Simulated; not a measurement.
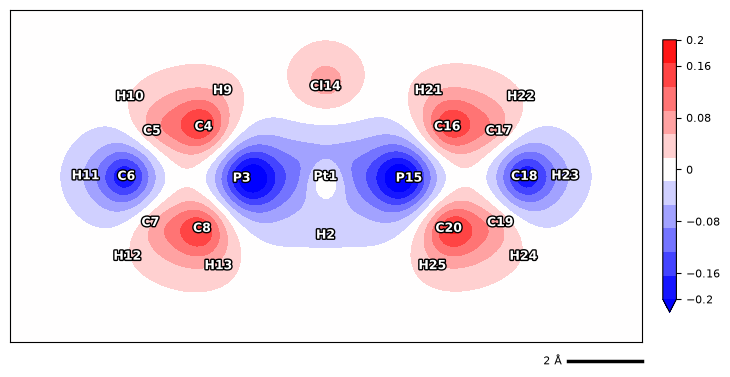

Figure. C10H11ClP2Pt. The LUMO on a plane 0.8 Å above the molecular plane (values in Å⁻³ᐟ²; the overall sign is arbitrary).

Geometry: PBE-D4/def2-SVP; core potentials replace the inner electrons of Pt.

Computed with RKS PBE0-D4/def2-TZVP.

Input file:

```
crystal:
  periodic: [false, false, false]
  atoms:
    - {symbol: Pt, position_ang: [0.002805, -0.002405, -0.019873]}
    - {symbol: H, position_ang: [0.156151, -0.146437, -1.589963]}
    - {symbol: P, position_ang: [1.117449, 1.963113, -0.136123]}
    - {symbol: C, position_ang: [1.468458, 3.001044, 1.203899]}
    - {symbol: C, position_ang: [2.164895, 4.203816, 1.047371]}
    - {symbol: C, position_ang: [2.641522, 4.680883, -0.188224]}
    - {symbol: C, position_ang: [2.463637, 3.991004, -1.400675]}
    - {symbol: C, position_ang: [1.797317, 2.763487, -1.512500]}
    - {symbol: H, position_ang: [1.109475, 2.653736, 2.186424]}
    - {symbol: H, position_ang: [2.351024, 4.813426, 1.947633]}
    - {symbol: H, position_ang: [3.179896, 5.640578, -0.206894]}
    - {symbol: H, position_ang: [2.872373, 4.441475, -2.320510]}
    - {symbol: H, position_ang: [1.691831, 2.274688, -2.493515]}
    - {symbol: Cl, position_ang: [-0.234244, 0.220537, 2.398763]}
    - {symbol: P, position_ang: [-1.103471, -1.975876, 0.008626]}
    - {symbol: C, position_ang: [-1.752542, -2.745625, 1.416487]}
    - {symbol: C, position_ang: [-2.426244, -3.969366, 1.347881]}
    - {symbol: C, position_ang: [-2.639718, -4.683197, 0.153503]}
    - {symbol: C, position_ang: [-2.193461, -4.234506, -1.102259]}
    - {symbol: C, position_ang: [-1.493266, -3.037451, -1.302173]}
    - {symbol: H, position_ang: [-1.601075, -2.210534, 2.368190]}
    - {symbol: H, position_ang: [-2.812606, -4.398982, 2.287449]}
    - {symbol: H, position_ang: [-3.182308, -5.639320, 0.204278]}
    - {symbol: H, position_ang: [-2.406392, -4.860966, -1.984544]}
    - {symbol: H, position_ang: [-1.171507, -2.743132, -2.313233]}
basis:
  gaussian: {orbitals: def2-TZVP, initial_orbitals: start.molden}
hamiltonian: {xc: pbe0, dispersion: d4}
scf: {omitted_lower_state_checks: [starts]}
output: {orbitals: {seedname: orbitals}}
```

Run with:

```sh
dft run in.yaml --threads 6 --pin off --events-out ev --progress --plain --max-ram 7833MiB
```

Q: What is the character of this orbital?

A: By Hirshfeld shares it lies mainly on P3 (about 15 %), P15 (about 15 %), Pt1 (about 10 %), C6 (about 10 %), C18 (about 10 %), C8 (about 5 %) and C20 (about 5 %); it changes sign across the molecular plane (π type); π-antibonding (a node) across Pt1–P3 and Pt1–P15. Its energy is −2.38 eV.

Timing: the PBE0-D4/def2-TZVP single point behind this (25 atoms in its input) needed 68 s of wall time on 6 threads of AMD EPYC. The host was shared, so the time is rough. The program was a development build.
